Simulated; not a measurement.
**Geometry relaxation of SiN2H5OF**

System: SiN2H5OF, SMILES N[Si](N)(O)F.
Method: HF/6-31G*, RHF.

The geometry comes from this level: PBE0-D4/def2-TZVP. Figures and captions count atoms from 1; the log counts them from 0 in places.

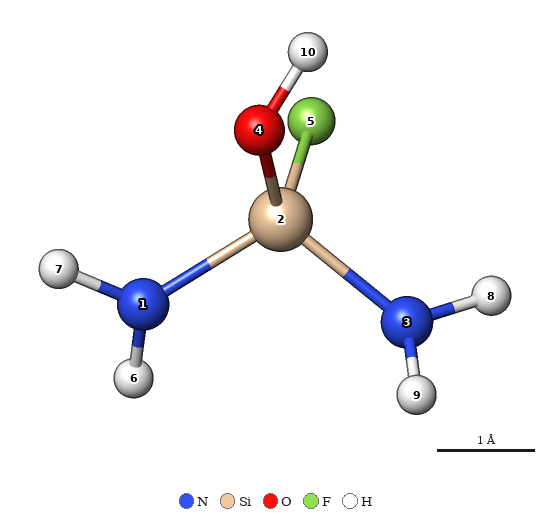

Fig. 1: The starting structure (ball-and-stick view, seen at a tilt; atoms are numbered from 1 in the order of the input). Bond lengths as drawn: F–Si 1.60 Å, H–N 1.00 to 1.01 Å, H–O 0.96 Å, N–Si 1.68 to 1.69 Å and O–Si 1.64 Å.

Input
```yaml
crystal:
  periodic: [false, false, false]
  atoms:
    - symbol: "N"
      position_ang: [-0.415800, 1.495400, -0.024800]
    - symbol: Si
      position_ang: [0.063400, -0.096400, -0.298300]
    - symbol: "N"
      position_ang: [-0.488700, -1.065100, 0.977800]
    - symbol: O
      position_ang: [1.671000, 0.022600, -0.585100]
    - symbol: F
      position_ang: [-0.553900, -0.827100, -1.586600]
    - symbol: H
      position_ang: [-1.328300, 1.723100, 0.327300]
    - symbol: H
      position_ang: [0.046600, 2.272000, -0.464100]
    - symbol: H
      position_ang: [-0.741200, -2.027100, 0.831100]
    - symbol: H
      position_ang: [-0.238900, -0.873700, 1.932500]
    - symbol: H
      position_ang: [2.068800, -0.674900, -1.106900]
basis:
  gaussian: {orbitals: "6-31G*"}
hamiltonian: {xc: hf}
relax: {f_tol: 0.002}
output: {orbitals: {seedname: orbitals}}
```

Launch command:
```bash
dft run job.yaml --threads 1 --pin off --max-ram 3480MiB --events-out events.jsonl --progress --plain --runs-dir runs
```

What the program printed
```
The last accepted step is kept in runs//last_step.txt (removed where the run ends without a failure and the disk answers)
Functional definition: HF
  name "HF"
  exchange = exact_x
  correlation = 0
935 factors; integrals over basis functions are off by at most 3.8e-4 eV
mean field evaluation 1: about -15647.6495 eV, gradient 5.0e1 eV
mean field evaluation 2: about -15647.7120 eV, gradient 5.0e1 eV
mean field evaluation 4: about -15652.2796 eV, gradient 2.9e0 eV
mean field evaluation 8: about -15652.3092 eV, gradient 9.6e-5 eV
mean field -15652.30924833 eV, -575.2117553598 hartree, gradient 1.2e-5 eV, S^2 0.000000; 0 other end points of the search recorded, 0 dependent functions left out
the calculation of the forces begins
reference -15652.30924833 eV, -575.2117553598 hartree; 25, 25 occupied and 64, 64 virtual orbitals, 935 factors
relax step   1: F+E_penalty+E_count = -15652.30924833 eV  Δ(F+E_penalty+E_count) = +0.000e0 eV  max|allowed force component| = 5.804e-1 eV/Å  Δτ_max = 0.0000 Å  (32 SCF iters, accepted)
these checks for a lower state are left out or cut short: starts, cluster_reference, orbital_swaps, neighbouring_geometries, increment
935 factors; integrals over basis functions are off by at most 3.7e-4 eV
mean field evaluation 16: about -15652.3222 eV, gradient 1.9e-3 eV
mean field -15652.32218937 eV, -575.2122309344 hartree, gradient 1.9e-5 eV, S^2 0.000000; 0 other end points of the search recorded, 0 dependent functions left out
the calculation of the forces begins
reference -15652.32218937 eV, -575.2122309344 hartree; 25, 25 occupied and 64, 64 virtual orbitals, 935 factors
relax step   2: F+E_penalty+E_count = -15652.32218937 eV  Δ(F+E_penalty+E_count) = -1.294e-2 eV  max|allowed force component| = 1.525e-1 eV/Å  Δτ_max = 0.0078 Å  (33 SCF iters, accepted)
these checks for a lower state are left out or cut short: starts, cluster_reference, orbital_swaps, neighbouring_geometries, increment
935 factors; integrals over basis functions are off by at most 3.7e-4 eV
mean field -15652.32328585 eV, -575.2122712293 hartree, gradient 1.1e-5 eV, S^2 0.000000; 0 other end points of the search recorded, 0 dependent functions left out
the calculation of the forces begins
reference -15652.32328585 eV, -575.2122712293 hartree; 25, 25 occupied and 64, 64 virtual orbitals, 935 factors
relax step   3: F+E_penalty+E_count = -15652.32328585 eV  Δ(F+E_penalty+E_count) = -1.096e-3 eV  max|allowed force component| = 3.145e-2 eV/Å  Δτ_max = 0.0044 Å  (26 SCF iters, accepted)
these checks for a lower state are left out or cut short: starts, cluster_reference, orbital_swaps, neighbouring_geometries, increment
935 factors; integrals over basis functions are off by at most 3.7e-4 eV
mean field -15652.32350110 eV, -575.2122791394 hartree, gradient 1.8e-5 eV, S^2 0.000000; 0 other end points of the search recorded, 0 dependent functions left out
the calculation of the forces begins
reference -15652.32350110 eV, -575.2122791394 hartree; 25, 25 occupied and 64, 64 virtual orbitals, 935 factors
relax step   4: F+E_penalty+E_count = -15652.32350110 eV  Δ(F+E_penalty+E_count) = -2.152e-4 eV  max|allowed force component| = 2.011e-2 eV/Å  Δτ_max = 0.0057 Å  (25 SCF iters, accepted)
these checks for a lower state are left out or cut short: starts, cluster_reference, orbital_swaps, neighbouring_geometries, increment
935 factors; integrals over basis functions are off by at most 3.7e-4 eV
mean field evaluation 32: about -15652.3229 eV, gradient 4.9e-1 eV
mean field -15652.32364464 eV, -575.2122844145 hartree, gradient 1.2e-5 eV, S^2 0.000000; 0 other end points of the search recorded, 0 dependent functions left out
the calculation of the forces begins
reference -15652.32364464 eV, -575.2122844145 hartree; 25, 25 occupied and 64, 64 virtual orbitals, 935 factors
relax step   5: F+E_penalty+E_count = -15652.32364464 eV  Δ(F+E_penalty+E_count) = -1.435e-4 eV  max|allowed force component| = 2.356e-2 eV/Å  Δτ_max = 0.0101 Å  (25 SCF iters, accepted)
these checks for a lower state are left out or cut short: starts, cluster_reference, orbital_swaps, neighbouring_geometries, increment
935 factors; integrals over basis functions are off by at most 3.7e-4 eV
mean field -15652.32366692 eV, -575.2122852333 hartree, gradient 2.7e-5 eV, S^2 0.000000; 0 other end points of the search recorded, 0 dependent functions left out
the calculation of the forces begins
reference -15652.32366692 eV, -575.2122852333 hartree; 25, 25 occupied and 64, 64 virtual orbitals, 935 factors
relax step   6: F+E_penalty+E_count = -15652.32366692 eV  Δ(F+E_penalty+E_count) = -2.228e-5 eV  max|allowed force component| = 2.979e-2 eV/Å  Δτ_max = 0.0097 Å  (24 SCF iters, accepted)
these checks for a lower state are left out or cut short: starts, cluster_reference, orbital_swaps, neighbouring_geometries, increment
935 factors; integrals over basis functions are off by at most 3.7e-4 eV
mean field -15652.32369875 eV, -575.2122864030 hartree, gradient 1.7e-5 eV, S^2 0.000000; 0 other end points of the search recorded, 0 dependent functions left out
the calculation of the forces begins
reference -15652.32369875 eV, -575.2122864030 hartree; 25, 25 occupied and 64, 64 virtual orbitals, 935 factors
relax step   7: F+E_penalty+E_count = -15652.32369875 eV  Δ(F+E_penalty+E_count) = -3.183e-5 eV  max|allowed force component| = 4.745e-3 eV/Å  Δτ_max = 0.0024 Å  (24 SCF iters, accepted)
these checks for a lower state are left out or cut short: starts, cluster_reference, orbital_swaps, neighbouring_geometries, increment
935 factors; integrals over basis functions are off by at most 3.7e-4 eV
mean field -15652.32370069 eV, -575.2122864743 hartree, gradient 7.5e-5 eV, S^2 0.000000; 0 other end points of the search recorded, 0 dependent functions left out
the calculation of the forces begins
reference -15652.32370069 eV, -575.2122864743 hartree; 25, 25 occupied and 64, 64 virtual orbitals, 935 factors
relax step   8: F+E_penalty+E_count = -15652.32370069 eV  Δ(F+E_penalty+E_count) = -1.939e-6 eV  max|allowed force component| = 1.457e-3 eV/Å  Δτ_max = 0.0007 Å  (20 SCF iters, accepted)
935 factors; integrals over basis functions are off by at most 3.7e-4 eV
mean field evaluation 64: about -15652.3237 eV, gradient 1.8e-3 eV
```

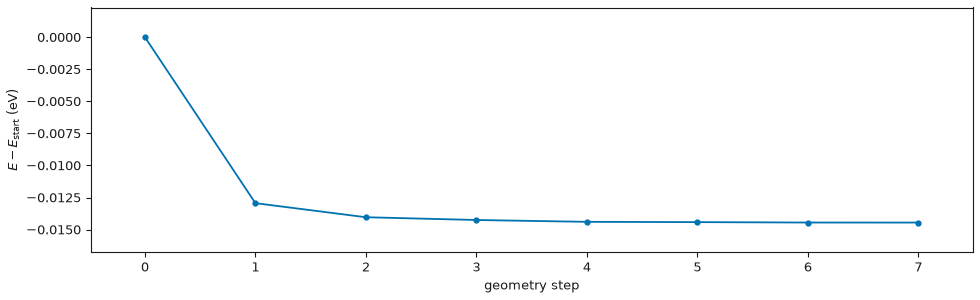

Fig. 2: Progress of the relaxation, step by step (the first geometry is step 0 here and step 1 in the log).

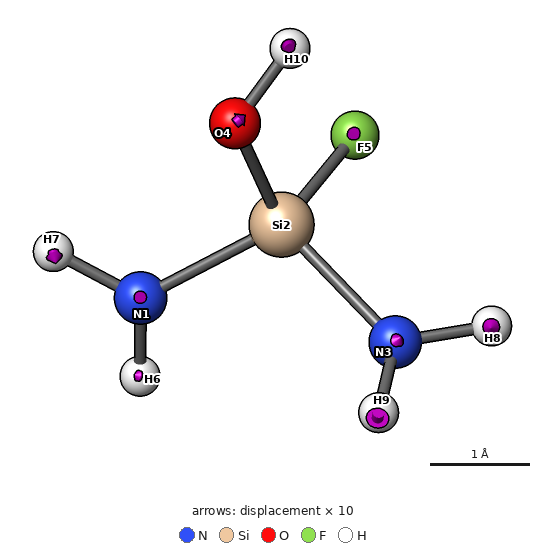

Fig. 3: The starting structure with the displacements as pink arrows, magnified 10 times (ball-and-stick view, seen at a tilt). The two geometries are laid on each other by the best rigid fit. H9 moves most after the best rigid fit: 0.030 Å. By element the largest moves are H 0.030 Å, O 0.015 Å, N 0.012 Å, F 0.011 Å, Si 0.001 Å. Distances before and after: O4–H10 0.958 → 0.946 Å, N3–H8 1.005 → 0.997 Å, N1–H6 1.004 → 0.996 Å, Si2–F5 1.605 → 1.598 Å. The energy falls by 0.014 eV in 7 geometry steps. Largest force component: 0.58 eV/Å at the start, 0.0015 eV/Å at the end. (Atoms are counted from 1 in the order of the input.)

```
mean field -15652.32370069 eV, -575.2122864743 hartree, gradient 7.5e-5 eV, S^2 0.000000; 1 other end points of the search recorded, 0 dependent functions left out
the calculation of the forces begins
reference -15652.32370069 eV, -575.2122864743 hartree; 25, 25 occupied and 64, 64 virtual orbitals, 935 factors
Total energy: -15652.32370069 eV, -575.2122864743 hartree
Atom 0 at    -0.423146     1.497161    -0.031695 Å, force    -0.000498     0.000179     0.000423 eV/Å
Atom 1 at     0.064222    -0.095940    -0.298857 Å, force    -0.000693     0.000303    -0.000856 eV/Å
Atom 2 at    -0.479364    -1.072733     0.979268 Å, force    -0.001054    -0.000477     0.000869 eV/Å
Atom 3 at     1.670893     0.010582    -0.593356 Å, force     0.001457    -0.000166     0.000355 eV/Å
Atom 4 at    -0.542568    -0.825916    -1.584944 Å, force     0.000710     0.000099     0.000312 eV/Å
Atom 5 at    -1.322411     1.728798     0.327727 Å, force     0.000142     0.000072    -0.000108 eV/Å
Atom 6 at     0.046821     2.270461    -0.448256 Å, force     0.000070    -0.000149    -0.000102 eV/Å
Atom 7 at    -0.727898    -2.028029     0.841937 Å, force     0.000508     0.000033     0.000020 eV/Å
Atom 8 at    -0.267565    -0.864866     1.930517 Å, force     0.000152     0.000120    -0.000346 eV/Å
Atom 9 at     2.064015    -0.670717    -1.119441 Å, force    -0.000793    -0.000014    -0.000567 eV/Å
Dipole moment:    -0.016780    -0.080866     0.228457 e Å
```

Trajectory as extended XYZ (Å, eV, eV/Å), 8 frames, from step=1 to step=8
```
10
Properties=species:S:1:pos:R:3:forces:R:3 step=1 energy=-15652.30925
N    -0.4158    1.4954   -0.0248   -0.2503   0.5063  -0.0517
Si    0.0634   -0.0964   -0.2983   -0.0563   0.0220  -0.1881
N    -0.4887   -1.0651    0.9778   -0.0003  -0.4409   0.3914
O     1.6710    0.0226   -0.5851    0.2398  -0.5804  -0.4081
F    -0.5539   -0.8271   -1.5866    0.1423   0.1026   0.1687
H    -1.3283    1.7231    0.3273    0.3861  -0.0635  -0.1524
H     0.0466    2.2720   -0.4641   -0.2139  -0.3262   0.2009
H    -0.7412   -2.0271    0.8311    0.1061   0.4023   0.0970
H    -0.2389   -0.8737    1.9325   -0.1212  -0.0927  -0.4029
H     2.0688   -0.6749   -1.1069   -0.2324   0.4705   0.3453
10
Properties=species:S:1:pos:R:3:forces:R:3 step=2 energy=-15652.32219
N    -0.4183    1.4999   -0.0262   -0.0740   0.0928  -0.0198
Si    0.0635   -0.0937   -0.2965   -0.0302   0.0063  -0.1054
N    -0.4861   -1.0688    0.9789    0.0200  -0.1081   0.0943
O     1.6712    0.0164   -0.5876    0.0136  -0.1525  -0.0902
F    -0.5494   -0.8245   -1.5834    0.0730   0.0647   0.0878
H    -1.3245    1.7278    0.3224    0.0664  -0.0059  -0.0197
H     0.0413    2.2711   -0.4613   -0.0280  -0.0533   0.0369
H    -0.7356   -2.0244    0.8333    0.0148   0.0711   0.0172
H    -0.2417   -0.8792    1.9278   -0.0321  -0.0102  -0.0642
H     2.0626   -0.6758   -1.1045   -0.0234   0.0952   0.0630
10
Properties=species:S:1:pos:R:3:forces:R:3 step=3 energy=-15652.32329
N    -0.4207    1.5014   -0.0278   -0.0149  -0.0169  -0.0113
Si    0.0636   -0.0927   -0.2966   -0.0080   0.0012  -0.0286
N    -0.4835   -1.0708    0.9795    0.0237   0.0003   0.0049
O     1.6711    0.0128   -0.5898   -0.0314  -0.0163   0.0036
F    -0.5459   -0.8226   -1.5828    0.0198   0.0252   0.0240
H    -1.3244    1.7297    0.3223   -0.0057   0.0055   0.0091
H     0.0402    2.2721   -0.4589    0.0110   0.0079  -0.0003
H    -0.7328   -2.0248    0.8349   -0.0053  -0.0095  -0.0014
H    -0.2460   -0.8787    1.9280   -0.0098   0.0063   0.0097
H     2.0615   -0.6775   -1.1058    0.0206  -0.0037  -0.0097
10
Properties=species:S:1:pos:R:3:forces:R:3 step=4 energy=-15652.32350
N    -0.4220    1.5008   -0.0290   -0.0025  -0.0197  -0.0092
Si    0.0636   -0.0930   -0.2975    0.0038   0.0039   0.0113
N    -0.4817   -1.0715    0.9796    0.0170   0.0112  -0.0116
O     1.6709    0.0113   -0.5912   -0.0201   0.0012   0.0097
F    -0.5444   -0.8219   -1.5835   -0.0036   0.0017  -0.0058
H    -1.3243    1.7297    0.3241   -0.0062   0.0043   0.0075
H     0.0408    2.2722   -0.4567    0.0082   0.0080  -0.0007
H    -0.7314   -2.0255    0.8364   -0.0042  -0.0099   0.0001
H    -0.2508   -0.8756    1.9289   -0.0061   0.0052   0.0087
H     2.0624   -0.6777   -1.1080    0.0137  -0.0058  -0.0099
10
Properties=species:S:1:pos:R:3:forces:R:3 step=5 energy=-15652.32365
N    -0.4232    1.4991   -0.0308    0.0038  -0.0091  -0.0048
Si    0.0638   -0.0943   -0.2989    0.0047   0.0031   0.0236
N    -0.4796   -1.0721    0.9793    0.0056   0.0081  -0.0149
O     1.6707    0.0104   -0.5929   -0.0047   0.0075   0.0064
F    -0.5436   -0.8226   -1.5851   -0.0094  -0.0087  -0.0101
H    -1.3232    1.7291    0.3276   -0.0019   0.0018   0.0021
H     0.0426    2.2718   -0.4531    0.0021   0.0027   0.0011
H    -0.7295   -2.0266    0.8390   -0.0016  -0.0040   0.0024
H    -0.2591   -0.8700    1.9298   -0.0023   0.0020   0.0001
H     2.0641   -0.6760   -1.1119    0.0037  -0.0032  -0.0059
10
Properties=species:S:1:pos:R:3:forces:R:3 step=6 energy=-15652.32367
N    -0.4227    1.4972   -0.0313   -0.0029   0.0065   0.0028
Si    0.0644   -0.0958   -0.2983    0.0262  -0.0114  -0.0052
N    -0.4796   -1.0730    0.9799    0.0067   0.0062  -0.0092
O     1.6718    0.0114   -0.5941   -0.0298  -0.0039   0.0115
F    -0.5429   -0.8251   -1.5845    0.0007  -0.0025   0.0012
H    -1.3224    1.7284    0.3272   -0.0008   0.0009   0.0015
H     0.0461    2.2702   -0.4497    0.0014   0.0002   0.0002
H    -0.7305   -2.0277    0.8421    0.0026   0.0027  -0.0018
H    -0.2666   -0.8665    1.9312    0.0001   0.0015  -0.0011
H     2.0654   -0.6702   -1.1196   -0.0042  -0.0002   0.0002
10
Properties=species:S:1:pos:R:3:forces:R:3 step=7 energy=-15652.32370
N    -0.4232    1.4972   -0.0318   -0.0016   0.0010   0.0009
Si    0.0641   -0.0959   -0.2990    0.0047  -0.0007  -0.0010
N    -0.4791   -1.0728    0.9792   -0.0023  -0.0003   0.0015
O     1.6708    0.0107   -0.5935   -0.0001   0.0000   0.0001
F    -0.5428   -0.8259   -1.5850    0.0001  -0.0003  -0.0005
H    -1.3222    1.7288    0.3282    0.0006   0.0004  -0.0007
H     0.0465    2.2705   -0.4486   -0.0002  -0.0007   0.0004
H    -0.7281   -2.0280    0.8418    0.0005   0.0000  -0.0001
H    -0.2675   -0.8649    1.9305    0.0004   0.0001  -0.0005
H     2.0644   -0.6710   -1.1189   -0.0021   0.0004  -0.0001
10
Properties=species:S:1:pos:R:3:forces:R:3 step=8 energy=-15652.32370
N    -0.4231    1.4972   -0.0317   -0.0005   0.0002   0.0004
Si    0.0642   -0.0959   -0.2989   -0.0007   0.0003  -0.0009
N    -0.4794   -1.0727    0.9793   -0.0011  -0.0005   0.0009
O     1.6709    0.0106   -0.5934    0.0015  -0.0002   0.0004
F    -0.5426   -0.8259   -1.5849    0.0007   0.0001   0.0003
H    -1.3224    1.7288    0.3277    0.0001   0.0001  -0.0001
H     0.0468    2.2705   -0.4483    0.0001  -0.0001  -0.0001
H    -0.7279   -2.0280    0.8419    0.0005   0.0000   0.0000
H    -0.2676   -0.8649    1.9305    0.0002   0.0001  -0.0003
H     2.0640   -0.6707   -1.1194   -0.0008   0.0000  -0.0006
```

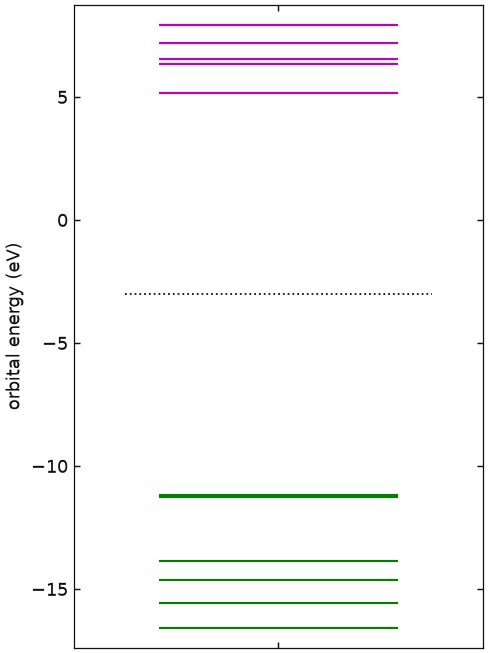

Fig. 4: Orbital energies near the frontier; the dotted line parts filled from empty levels, and levels within 0.02 eV of each other stand side by side. Highest filled −11.19 eV, lowest empty 5.17 eV, 16.36 eV apart.

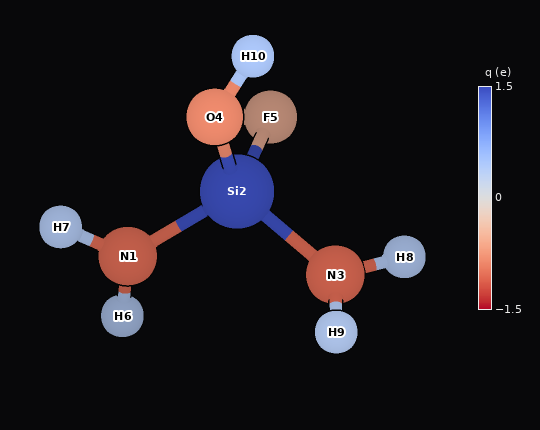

Fig. 5: Mulliken charges, as the colour of each atom (ball-and-stick view, seen at a tilt; atoms are numbered from 1 in the order of the input; Mulliken charges depend strongly on the basis). By element: N −1.04 to −1.03, Si +1.45, O −0.85, F −0.51 and H +0.37 to +0.47 e.

Summary

| quantity | value |
| --- | --- |
| outcome | converged |
| total energy | −575.212286 hartree |
| basis functions | 89 |
| largest force | 0.002 eV/Å |
| SCF solution under orbital rotations | stable |
| HOMO | −11.19 eV |
| LUMO | 5.17 eV |
| dipole moment | 1.17 D |
| hardware | 1 thread of Arm Neoverse V2, 112 GiB of memory available, shared host |
| wall time | 21 s |
| peak memory | 0.17 GiB |
